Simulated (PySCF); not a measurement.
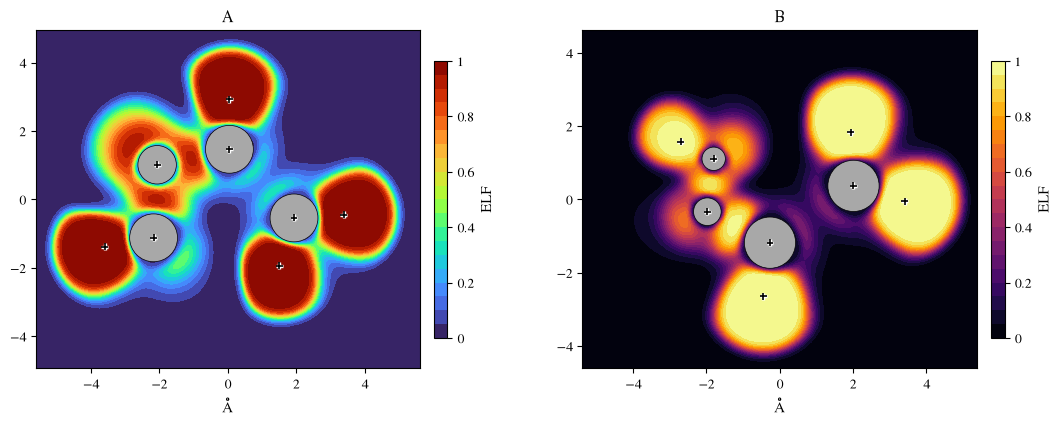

The electron localisation function of 2 systems, each on a plane through atoms (crosses mark nuclei in the plane; grey discs cover the cores).

The calculation used B3LYP/def2-SVPD, SCF density, gas phase in PySCF 2.14.0.

System 1: C₃H₁₁NSi₂ (SMILES NC[SiH]1C[SiH2]C1), the plane of atoms C2, Si3 and H11. Geometry: GFN2-xTB.

```xyz
17

N     1.8957   -1.0158    0.5041
C     1.9087    0.4155    0.2309
Si    0.1217    1.0279   -0.0325
C    -0.9082   -0.1379   -1.1519
Si   -1.9789   -0.7215    0.3274
C    -1.0569    0.5655    1.4140
H     2.8395   -1.3645    0.6412
H     1.3749   -1.2021    1.3538
H     2.4080    1.0006    1.0189
H     2.4876    0.5685   -0.6817
H     0.1476    2.4557   -0.3871
H    -0.3363   -0.9237   -1.6358
H    -1.4672    0.3740   -1.9302
H    -1.7521   -2.1129    0.7255
H    -3.4188   -0.4787    0.1936
H    -1.6865    1.3896    1.7383
H    -0.5858    0.1716    2.3109
```

System 2: C₂H₁₀SSi₃ (SMILES [SiH3]S[SiH]1C[SiH2]C1), the plane of atoms Si1, S2 and Si3. Geometry: GFN2-xTB.

```json
{"atom": "Si", "x (Å)": "2.4956", "y (Å)": "-0.0143", "z (Å)": "0.9033"}
{"atom": "S", "x (Å)": "1.9769", "y (Å)": "0.7672", "z (Å)": "-1.0181"}
{"atom": "Si", "x (Å)": "-0.1709", "y (Å)": "0.5634", "z (Å)": "-1.1379"}
{"atom": "C", "x (Å)": "-1.1195", "y (Å)": "1.2553", "z (Å)": "0.3770"}
{"atom": "Si", "x (Å)": "-1.6197", "y (Å)": "-0.5089", "z (Å)": "0.9455"}
{"atom": "C", "x (Å)": "-0.8342", "y (Å)": "-1.1740", "z (Å)": "-0.6756"}
{"atom": "H", "x (Å)": "3.9373", "y (Å)": "0.1607", "z (Å)": "0.9466"}
{"atom": "H", "x (Å)": "1.8107", "y (Å)": "0.7506", "z (Å)": "1.9400"}
{"atom": "H", "x (Å)": "2.1077", "y (Å)": "-1.4189", "z (Å)": "0.9734"}
{"atom": "H", "x (Å)": "-0.4534", "y (Å)": "1.1049", "z (Å)": "-2.4602"}
{"atom": "H", "x (Å)": "-1.9650", "y (Å)": "1.8772", "z (Å)": "0.0965"}
{"atom": "H", "x (Å)": "-0.5326", "y (Å)": "1.8337", "z (Å)": "1.0853"}
{"atom": "H", "x (Å)": "-3.0617", "y (Å)": "-0.7270", "z (Å)": "1.0644"}
{"atom": "H", "x (Å)": "-0.9319", "y (Å)": "-0.9556", "z (Å)": "2.1596"}
{"atom": "H", "x (Å)": "-1.5611", "y (Å)": "-1.5530", "z (Å)": "-1.3885"}
{"atom": "H", "x (Å)": "-0.0860", "y (Å)": "-1.9524", "z (Å)": "-0.5552"}
```

Match each panel to its system.

Panel A is system 2, C₂H₁₀SSi₃: the plane holds Si, S and H. Si–S (2.14 Å): the ELF peaks at about 0.90 between the atoms, as expected for a shared electron pair. Panel B is system 1, C₃H₁₁NSi₂: the plane holds N, C, Si and H. C–N (1.46 Å): the ELF peaks at about 0.95 between the atoms, as expected for a shared electron pair.

Time and hardware: of two timed runs behind this (TDDFT B3LYP/def2-SVPD; inputs of 16 to 17 atoms), the shorter took 25 s of wall time and the longer 26 s, on one thread of AMD EPYC 9R45. The hosts were shared, so the times are rough.
